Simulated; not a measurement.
Run report: C₅H₆N₂ (charge +1), geometry relaxation

System: C₅H₆N₂, charge +1, multiplicity 2.
Method: UKS PBE-D4/def2-SVP.

The geometry comes from this level: GFN2-xTB. Figures and captions count atoms from 1; the log counts them from 0 in places.

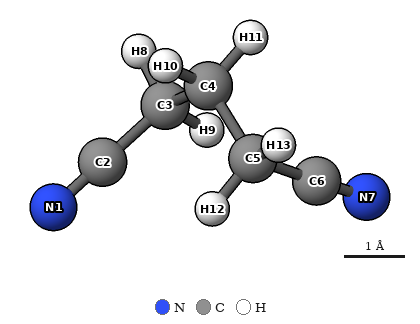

Fig. 1: The input geometry (ball-and-stick view, seen at a tilt; atoms are numbered from 1 in the order of the input).

Input file:
```yaml
crystal:
  periodic: [false, false, false]
  atoms:
    - { symbol: "N", position_ang: [2.48002, 1.24814, 0.10028] }
    - { symbol: C, position_ang: [1.81639, 0.37726, -0.22727] }
    - { symbol: C, position_ang: [0.96177, -0.72402, -0.59416] }
    - { symbol: C, position_ang: [0.09702, -1.15433, 0.60298] }
    - { symbol: C, position_ang: [-0.89628, -0.05781, 0.99778] }
    - { symbol: C, position_ang: [-1.86144, 0.16052, -0.05036] }
    - { symbol: "N", position_ang: [-2.61007, 0.30445, -0.90181] }
    - { symbol: H, position_ang: [1.59128, -1.55385, -0.92684] }
    - { symbol: H, position_ang: [0.32691, -0.41195, -1.42918] }
    - { symbol: H, position_ang: [0.73888, -1.38479, 1.45129] }
    - { symbol: H, position_ang: [-0.45001, -2.06375, 0.32904] }
    - { symbol: H, position_ang: [-0.36618, 0.88071, 1.18718] }
    - { symbol: H, position_ang: [-1.43229, -0.34426, 1.90675] }
magnetization:
  spin_polarized: true
  initial_magnetization: 1
total_charge: 1
basis:
  gaussian: { orbitals: def2-SVP }
hamiltonian:
  xc: pbe
  dispersion: d4
relax:
  f_tol: 0.03
  max_steps: 200
```

Hardware: 4 threads of Arm Neoverse N1, 98 GiB of memory available, shared host.

Launch command:
```bash
dft run input.yaml --threads 4 --pin off --max-ram 10240MiB --backend cpu --events-out ev --progress --plain --runs-dir out
```

Output:
```
The last accepted step is kept in [file] (removed where the run ends without a failure and the disk answers)
Engine: dft, aarch64-unknown-linux-gnu
Functional definition: PBE
  parameter kappa = 0.804
  parameter beta = 0.06672455060314922
  exchange = pbe_x(kappa = kappa, mu = beta*pi^2/3)
  correlation = pbe_c(beta = beta)
1482 factors; their error is unknown
mean field evaluation 1: about -8220.3610 eV, gradient 5.2e1 eV
mean field evaluation 2: about -8206.1129 eV, gradient 7.3e1 eV
mean field evaluation 4: about -8230.2595 eV, gradient 2.2e1 eV
mean field evaluation 8: about -8234.0879 eV, gradient 3.7e0 eV
mean field evaluation 16: about -8234.2080 eV, gradient 2.5e-1 eV
mean field evaluation 32: about -8234.1348 eV, gradient 6.6e-5 eV
mean field evaluation 64: about -8234.1073 eV, gradient 1.4e0 eV
mean field evaluation 96: about -8233.9738 eV, gradient 2.0e0 eV
mean field -8234.13475275 eV, -302.5988708664 hartree, gradient 7.5e-6 eV, S^2 0.751867; 10 other end points of the search recorded, 0 dependent functions left out
the calculation of the forces begins
reference -8234.13478371 eV, -302.5988720045 hartree; 25, 24 occupied and 103, 104 virtual orbitals, 1482 factors
relax step   1: F+E_penalty+E_count = -8234.38631928 eV  Δ(F+E_penalty+E_count) = +0.000e0 eV  max|allowed force component| = 4.391e0 eV/Å  Δτ_max = 0.0000 Å  (345 SCF iters, accepted)
these checks for a lower state are left out or cut short: starts, cluster_reference, orbital_swaps, neighbouring_geometries, increment
1482 factors; their error is unknown
mean field -8234.53646671 eV, -302.6136335822 hartree, gradient 3.1e-6 eV, S^2 0.752147; 0 other end points of the search recorded, 0 dependent functions left out
the calculation of the forces begins
reference -8234.53649820 eV, -302.6136347394 hartree; 25, 24 occupied and 103, 104 virtual orbitals, 1482 factors
relax step   2: F+E_penalty+E_count = -8234.77905707 eV  Δ(F+E_penalty+E_count) = -3.927e-1 eV  max|allowed force component| = 6.109e-1 eV/Å  Δτ_max = 0.1355 Å  (66 SCF iters, accepted)
these checks for a lower state are left out or cut short: starts, cluster_reference, orbital_swaps, neighbouring_geometries, increment
1482 factors; their error is unknown
mean field -8234.55441788 eV, -302.6142932757 hartree, gradient 5.9e-6 eV, S^2 0.752207; 0 other end points of the search recorded, 0 dependent functions left out
the calculation of the forces begins
reference -8234.55444955 eV, -302.6142944395 hartree; 25, 24 occupied and 103, 104 virtual orbitals, 1482 factors
relax step   3: F+E_penalty+E_count = -8234.79565050 eV  Δ(F+E_penalty+E_count) = -1.659e-2 eV  max|allowed force component| = 1.712e-1 eV/Å  Δτ_max = 0.0299 Å  (58 SCF iters, accepted)
these checks for a lower state are left out or cut short: starts, cluster_reference, orbital_swaps, neighbouring_geometries, increment
1482 factors; their error is unknown
mean field evaluation 128: about -8234.6320 eV, gradient 9.0e-1 eV
mean field -8234.55746530 eV, -302.6144052662 hartree, gradient 9.8e-6 eV, S^2 0.752226; 0 other end points of the search recorded, 0 dependent functions left out
the calculation of the forces begins
reference -8234.55749704 eV, -302.6144064328 hartree; 25, 24 occupied and 103, 104 virtual orbitals, 1482 factors
relax step   4: F+E_penalty+E_count = -8234.79822401 eV  Δ(F+E_penalty+E_count) = -2.574e-3 eV  max|allowed force component| = 6.152e-2 eV/Å  Δτ_max = 0.0131 Å  (57 SCF iters, accepted)
these checks for a lower state are left out or cut short: starts, cluster_reference, orbital_swaps, neighbouring_geometries, increment
1482 factors; their error is unknown
mean field -8234.55816561 eV, -302.6144310020 hartree, gradient 3.1e-6 eV, S^2 0.752262; 0 other end points of the search recorded, 0 dependent functions left out
the calculation of the forces begins
reference -8234.55819740 eV, -302.6144321704 hartree; 25, 24 occupied and 103, 104 virtual orbitals, 1482 factors
relax step   5: F+E_penalty+E_count = -8234.79839457 eV  Δ(F+E_penalty+E_count) = -1.706e-4 eV  max|allowed force component| = 9.235e-2 eV/Å  Δτ_max = 0.0253 Å  (58 SCF iters, accepted)
these checks for a lower state are left out or cut short: starts, cluster_reference, orbital_swaps, neighbouring_geometries, increment
1482 factors; their error is unknown
mean field evaluation 160: about -8234.5590 eV, gradient 1.4e-3 eV
mean field -8234.55901983 eV, -302.6144623942 hartree, gradient 9.3e-6 eV, S^2 0.752259; 0 other end points of the search recorded, 0 dependent functions left out
the calculation of the forces begins
reference -8234.55905160 eV, -302.6144635618 hartree; 25, 24 occupied and 103, 104 virtual orbitals, 1482 factors
relax step   6: F+E_penalty+E_count = -8234.79947480 eV  Δ(F+E_penalty+E_count) = -1.080e-3 eV  max|allowed force component| = 2.358e-2 eV/Å  Δτ_max = 0.0179 Å  (57 SCF iters, accepted)
1482 factors; their error is unknown
mean field evaluation 192: about -8230.9542 eV, gradient 1.5e1 eV
mean field evaluation 224: about -8234.3536 eV, gradient 7.4e-1 eV
```

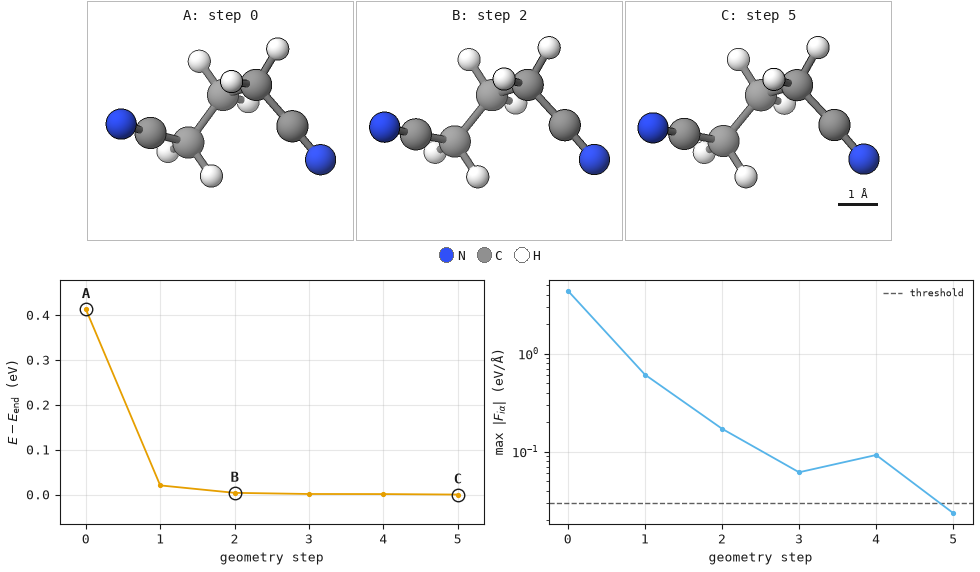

Fig. 2: Frames of the relaxation (ball-and-stick view, seen at a tilt) above the curves, on which the letters mark them (the first geometry is step 0 here and step 1 in the log).

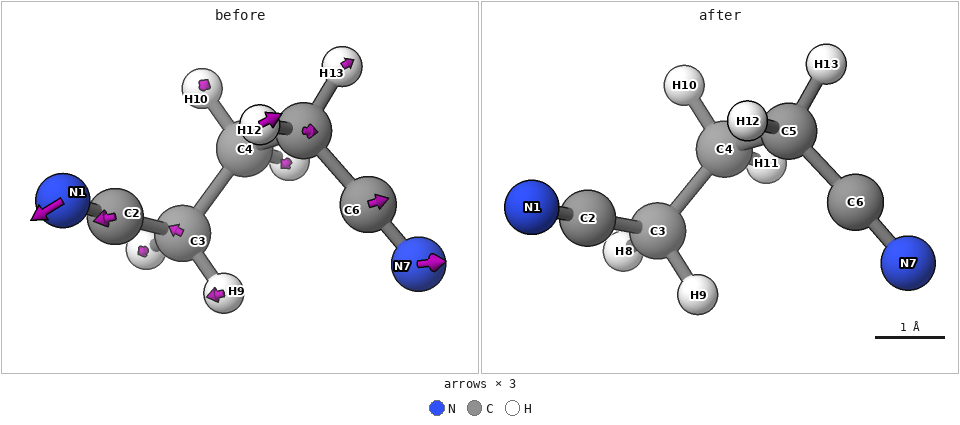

Fig. 3: Before (left) and after (right) the relaxation, at one scale (ball-and-stick view, seen at a tilt). The pink arrows give the displacements, magnified 3 times. Over 5 geometry steps the energy falls by 0.413 eV. Largest force component: 4.4 eV/Å at the start, 0.024 eV/Å at the end. The atom that moves furthest after the best rigid fit is N1 (0.19 Å). By element the largest moves are N 0.19 Å, H 0.13 Å, C 0.12 Å. Distances before and after: C6–N7 1.143 → 1.189 Å, C3–H9 1.094 → 1.127 Å, C3–H8 1.093 → 1.118 Å, C4–H10 1.088 → 1.110 Å. Among the angles that change: H12–C5–H13 108.6° → 101.8°, H8–C3–H9 108.6° → 102.6°, C2–C3–C4 110.4° → 114.9°. (Atoms are counted from 1 in the order of the input.)

```
mean field -8234.55901983 eV, -302.6144623942 hartree, gradient 9.3e-6 eV, S^2 0.752259; 11 other end points of the search recorded, 0 dependent functions left out
the calculation of the forces begins
reference -8234.55905160 eV, -302.6144635618 hartree; 25, 24 occupied and 103, 104 virtual orbitals, 1482 factors
Total energy: -8234.79950657 eV, -302.6233001188 hartree
Atom 0 at     2.638159     1.277037     0.003058 Å, force    -0.003138     0.015301    -0.003140 eV/Å
Atom 1 at     1.930997     0.355813    -0.255049 Å, force     0.003952    -0.019339     0.002193 eV/Å
Atom 2 at     1.034619    -0.729121    -0.558720 Å, force     0.010740     0.006915    -0.011761 eV/Å
Atom 3 at     0.097401    -1.141089     0.597539 Å, force     0.006047    -0.019873     0.006505 eV/Å
Atom 4 at    -0.965719    -0.101704     0.986332 Å, force    -0.023581     0.011599     0.006274 eV/Å
Atom 5 at    -1.966702     0.152931    -0.017679 Å, force     0.001681    -0.008297     0.017723 eV/Å
Atom 6 at    -2.758494     0.377765    -0.876320 Å, force     0.000607     0.009739    -0.013439 eV/Å
Atom 7 at     1.637604    -1.581892    -0.956528 Å, force     0.000791    -0.001281     0.000767 eV/Å
Atom 8 at     0.418078    -0.425947    -1.451511 Å, force    -0.001736     0.003272     0.000243 eV/Å
Atom 9 at     0.705319    -1.351457     1.502007 Å, force     0.002814    -0.000062    -0.001439 eV/Å
Atom 10 at    -0.403922    -2.081406     0.285386 Å, force    -0.002404     0.001679     0.002183 eV/Å
Atom 11 at    -0.478922     0.880083     1.245222 Å, force     0.001770     0.002374    -0.004044 eV/Å
Atom 12 at    -1.492419    -0.354694     1.941942 Å, force     0.002458    -0.002027    -0.002066 eV/Å
Dipole moment:     0.039540    -0.608335     0.327887 e Å
```

Trajectory as extended XYZ (Å, eV, eV/Å), 6 frames, from step=1 to step=6:
```
13
Properties=species:S:1:pos:R:3:forces:R:3 step=1 energy=-8234.38632
N     2.4800    1.2481    0.1003    3.2235   4.3907   1.5742
C     1.8164    0.3773   -0.2273   -2.9558  -4.3636  -1.7091
C     0.9618   -0.7240   -0.5942    0.5203   0.1345   1.2935
C     0.0970   -1.1543    0.6030   -0.2667   0.5909  -0.4551
C    -0.8963   -0.0578    0.9978   -0.2273  -1.0493  -0.9634
C    -1.8614    0.1605   -0.0504    3.3285  -0.7008   4.3159
N    -2.6101    0.3044   -0.9018   -3.6285   0.7993  -4.2452
H     1.5913   -1.5538   -0.9268    0.4198  -0.4263  -0.6282
H     0.3269   -0.4119   -1.4292   -0.5175   0.0680  -0.8117
H     0.7389   -1.3848    1.4513    0.4187  -0.0600   0.5897
H    -0.4500   -2.0638    0.3290   -0.2218  -0.3879  -0.2111
H    -0.3662    0.8807    1.1872    0.3502   0.7865   0.4445
H    -1.4323   -0.3443    1.9067   -0.4435   0.2179   0.8059
13
Properties=species:S:1:pos:R:3:forces:R:3 step=2 energy=-8234.77906
N     2.5986    1.2759    0.0408   -0.0800  -0.0487  -0.0546
C     1.8984    0.3613   -0.2619    0.0908  -0.0072  -0.0290
C     1.0231   -0.7404   -0.5836    0.0127   0.3394   0.5547
C     0.0965   -1.1343    0.5944   -0.0432  -0.0560  -0.0464
C    -0.9544   -0.0844    1.0082    0.0700  -0.2489  -0.6109
C    -1.9375    0.1686   -0.0182   -0.1117  -0.0018   0.0268
N    -2.7238    0.3531   -0.8929    0.0821   0.0303   0.0578
H     1.6501   -1.5793   -0.9505    0.0360  -0.1886  -0.1354
H     0.3910   -0.4471   -1.4543   -0.0995   0.0424  -0.2937
H     0.7237   -1.3550    1.4761    0.0641  -0.0147   0.1789
H    -0.4256   -2.0644    0.2967   -0.0216  -0.0972  -0.0473
H    -0.4463    0.8786    1.2528    0.0457   0.2437   0.1463
H    -1.4979   -0.3563    1.9383   -0.0456   0.0073   0.2530
13
Properties=species:S:1:pos:R:3:forces:R:3 step=3 energy=-8234.79565
N     2.6214    1.2799    0.0218   -0.1164  -0.1096  -0.0729
C     1.9141    0.3644   -0.2643    0.0755   0.0326   0.0589
C     1.0280   -0.7319   -0.5691    0.0170   0.0710   0.1700
C     0.0977   -1.1439    0.5992   -0.0168   0.0605  -0.0404
C    -0.9593   -0.0937    0.9935    0.0244  -0.0843  -0.1712
C    -1.9516    0.1689   -0.0204   -0.0839  -0.0483  -0.0469
N    -2.7438    0.3671   -0.8879    0.1233   0.0146   0.1148
H     1.6433   -1.5805   -0.9530   -0.0074  -0.0195  -0.0487
H     0.3999   -0.4392   -1.4547    0.0022   0.0059  -0.0561
H     0.7142   -1.3565    1.4974   -0.0135   0.0045   0.0008
H    -0.4126   -2.0809    0.2906    0.0160   0.0075   0.0014
H    -0.4596    0.8793    1.2537   -0.0148   0.0355   0.0359
H    -1.4957   -0.3565    1.9389   -0.0058   0.0297   0.0545
13
Properties=species:S:1:pos:R:3:forces:R:3 step=4 energy=-8234.79822
N     2.6311    1.2767    0.0137   -0.0372  -0.0141  -0.0385
C     1.9230    0.3609   -0.2633    0.0314  -0.0171   0.0563
C     1.0325   -0.7304   -0.5632   -0.0153   0.0116  -0.0051
C     0.0977   -1.1425    0.5987    0.0034   0.0293  -0.0093
C    -0.9635   -0.0986    0.9893    0.0118   0.0157  -0.0105
C    -1.9588    0.1642   -0.0187   -0.0315  -0.0615  -0.0107
N    -2.7507    0.3699   -0.8830    0.0394   0.0284   0.0278
H     1.6401   -1.5816   -0.9591   -0.0159   0.0129   0.0078
H     0.4100   -0.4341   -1.4550    0.0116  -0.0001   0.0123
H     0.7084   -1.3523    1.5019   -0.0048  -0.0010  -0.0148
H    -0.4058   -2.0820    0.2873    0.0011   0.0066   0.0071
H    -0.4723    0.8797    1.2551   -0.0073  -0.0131  -0.0059
H    -1.4959   -0.3536    1.9421    0.0133   0.0024  -0.0166
13
Properties=species:S:1:pos:R:3:forces:R:3 step=5 energy=-8234.79839
N     2.6503    1.2705    0.0088    0.0085   0.0316   0.0084
C     1.9382    0.3535   -0.2486   -0.0485  -0.0675  -0.0444
C     1.0359   -0.7273   -0.5581    0.0569   0.0422  -0.0365
C     0.0974   -1.1367    0.5948    0.0041  -0.0924   0.0378
C    -0.9660   -0.1008    0.9833   -0.0828   0.0461   0.0024
C    -1.9745    0.1456   -0.0178    0.0820   0.0037   0.0891
N    -2.7725    0.3685   -0.8703   -0.0276   0.0112  -0.0462
H     1.6374   -1.5815   -0.9561   -0.0066   0.0056   0.0022
H     0.4182   -0.4231   -1.4494    0.0202   0.0184  -0.0094
H     0.7090   -1.3462    1.4979   -0.0378  -0.0120  -0.0023
H    -0.4096   -2.0742    0.2814    0.0390  -0.0084   0.0115
H    -0.4773    0.8805    1.2388   -0.0204   0.0223  -0.0089
H    -1.4904   -0.3524    1.9409    0.0129  -0.0010  -0.0037
13
Properties=species:S:1:pos:R:3:forces:R:3 step=6 energy=-8234.79947
N     2.6382    1.2770    0.0031   -0.0031   0.0153  -0.0031
C     1.9310    0.3558   -0.2550    0.0040  -0.0193   0.0022
C     1.0346   -0.7291   -0.5587    0.0107   0.0069  -0.0118
C     0.0974   -1.1411    0.5975    0.0060  -0.0199   0.0065
C    -0.9657   -0.1017    0.9863   -0.0236   0.0116   0.0063
C    -1.9667    0.1529   -0.0177    0.0017  -0.0083   0.0177
N    -2.7585    0.3778   -0.8763    0.0006   0.0097  -0.0134
H     1.6376   -1.5819   -0.9565    0.0008  -0.0013   0.0008
H     0.4181   -0.4259   -1.4515   -0.0017   0.0033   0.0002
H     0.7053   -1.3515    1.5020    0.0028  -0.0001  -0.0014
H    -0.4039   -2.0814    0.2854   -0.0024   0.0017   0.0022
H    -0.4789    0.8801    1.2452    0.0018   0.0024  -0.0040
H    -1.4924   -0.3547    1.9419    0.0025  -0.0020  -0.0021
```

Results in brief:

```tsv
quantity	value
outcome	converged
total energy	−8234.7995 eV
mean-field energy	−8234.5591 eV
⟨S²⟩	0.752
SCF solution under orbital rotations	stable
largest force (length of the vector) at the end	0.027 eV/Å
wall time	57 s (CPU time 3.5 min)
peak memory	0.38 GiB
```
